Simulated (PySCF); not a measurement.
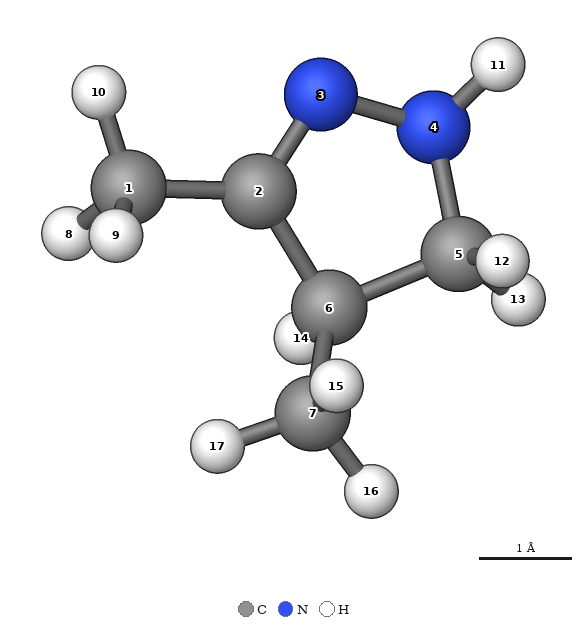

*The structure (ball-and-stick view, seen at a tilt; atoms are numbered from 1 in the order of the input).*

Bond lengths as drawn: C–C 1.49 to 1.53 Å, C–H 1.10 to 1.11 Å, C–N 1.28 to 1.46 Å, H–N 1.01 Å and N–N 1.37 Å.

**Excited-state calculation, with input and output: C₅H₁₀N₂**

C₅H₁₀N₂, computed with TDDFT CAM-B3LYP/def2-SVPD, vertical, IEF-PCM chloroform (non-equilibrium linear response), core orbitals frozen in the response (PySCF 2.14.0).

The geometry comes from this level: PBE0-D3(BJ)/def2-SVP. It belongs to a series of runs on one base structure; here: solvent chloroform.

**The input**
```
{"job": {"kind": "uv", "xc": "CAM-B3LYP", "basis": "def2-SVPD", "solvent": "chloroform", "nstates": 6, "ntriplets": 0}, "charge": 0, "multiplicity": 1}
C      2.130724    -0.339040     0.139844
C      0.691705    -0.636107    -0.079211
N      0.222817    -1.828913    -0.089220
N     -1.107718    -1.790194    -0.428534
C     -1.617254    -0.444934    -0.198099
C     -0.361866     0.400940    -0.423638
C     -0.305616     1.703169     0.354647
H      2.571367     0.159497    -0.741029
H      2.279243     0.338295     0.996830
H      2.679994    -1.270876     0.326127
H     -1.617369    -2.551060     0.007526
H     -1.970101    -0.306809     0.846764
H     -2.445664    -0.200432    -0.878621
H     -0.258776     0.623342    -1.505647
H     -0.364767     1.517722     1.439100
H     -1.139931     2.366673     0.079628
H      0.628221     2.250281     0.155106
```

The first line tells a small driver script what to run in PySCF; the rest is the geometry in Å.

Run on 1 CPU thread, shared host.

Run as:
```bash
OMP_NUM_THREADS=1 python <driver script> task.json out
```

**The program's output**
```
coarse grid: 13760 points
cycle   1  E = -305.5781171492  dE =  1.025e+00  |g| = 3.120e-01  |ddm| = 6.761e+00
cycle   2  E = -305.5938539739  dE = -1.574e-02  |g| = 2.435e-01  |ddm| = 1.763e+00
cycle   3  E = -305.6054934389  dE = -1.164e-02  |g| = 7.536e-02  |ddm| = 6.524e-01
cycle   4  E = -305.6065667248  dE = -1.073e-03  |g| = 3.117e-02  |ddm| = 2.144e-01
cycle   5  E = -305.6067873831  dE = -2.207e-04  |g| = 5.223e-03  |ddm| = 6.912e-02
cycle   6  E = -305.6067955052  dE = -8.122e-06  |g| = 1.322e-03  |ddm| = 3.350e-02
final grid: 131744 points
cycle   7  E = -305.6611180716  dE = -3.696e-05  |g| = 3.117e-03  |ddm| = 9.450e-02
cycle   8  E = -305.6611189563  dE = -8.847e-07  |g| = 2.623e-03  |ddm| = 1.417e-02
cycle   9  E = -305.6611206957  dE = -1.739e-06  |g| = 3.074e-04  |ddm| = 5.246e-03
cycle  10  E = -305.6611207058  dE = -1.005e-08  |g| = 2.512e-04  |ddm| = 1.498e-03
cycle  11  E = -305.6611207196  dE = -1.383e-08  |g| = 3.244e-05  |ddm| = 6.429e-04
cycle  12  E = -305.6611207198  dE = -2.389e-10  |g| = 1.171e-05  |ddm| = 8.712e-05
```

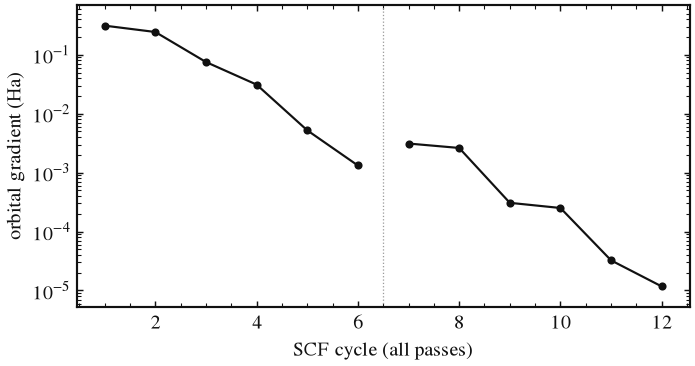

*Convergence of the self-consistent field: orbital gradient against the SCF cycle. The dotted line marks the change from a coarse to the final integration grid.*

The first 6 cycles use a coarse grid, the final grid takes over at cycle 7, and the field converges after 12 cycles in all.

```
converged SCF energy = -305.6611207198

Static polarisability (au): isotropic 92.443, principal 75.164 92.077 110.087

Singlet excitations
state   eV       nm        f      main configurations
  1   5.6343    220.1   0.21552   H->L 0.65, H->L+1 0.32
  2   6.0696    204.3   0.00775   H->L+2 0.35, H->L+1 0.33, H->L+3 0.14
  3   6.4339    192.7   0.00256   H-1->L 0.52, H-1->L+1 0.42
  4   6.5284    189.9   0.00241   H->L+2 0.45, H->L+1 0.23, H->L 0.16
  5   7.1117    174.3   0.05547   H->L+3 0.51, H->L+4 0.20, H->L+1 0.08
  6   7.1237    174.0   0.02192   H->L+4 0.65, H->L+3 0.14, H->L+2 0.10
```

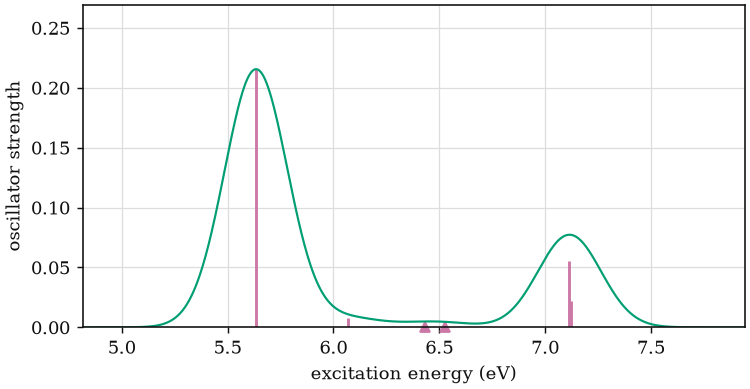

*Computed excitations as sticks (degenerate states added up, dark ones marked on the axis), with a Gaussian envelope of 0.35 eV full width at half maximum, scaled to the tallest.*

Of the 6 states the lowest lies at 5.63 eV (f = 0.216); the strongest line is at 5.63 eV, or 220 nm (f = 0.216).

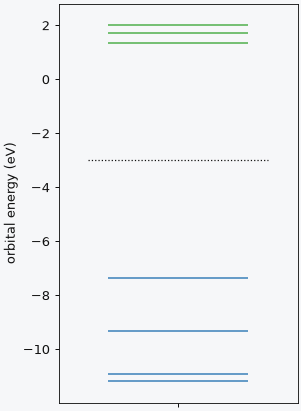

*Orbital energies near the frontier; the dotted line parts filled from empty levels, and levels within 0.02 eV of each other stand side by side.*

Highest filled −7.36 eV, lowest empty 1.36 eV, 8.72 eV apart.

**Summary**

| quantity | value |
| --- | --- |
| outcome | converged |
| total energy | −305.661121 hartree |
| HOMO | −7.36 eV |
| LUMO | 1.36 eV |
| dipole moment | 3.05 D |
| mean polarisability | 92.44 a.u. |
| lowest excitation | 5.63 eV |
| wall time | 33 s |
| peak memory | 1.1 GiB |

Hardware used: one thread of Arm Neoverse V2. The machine was shared with other jobs.
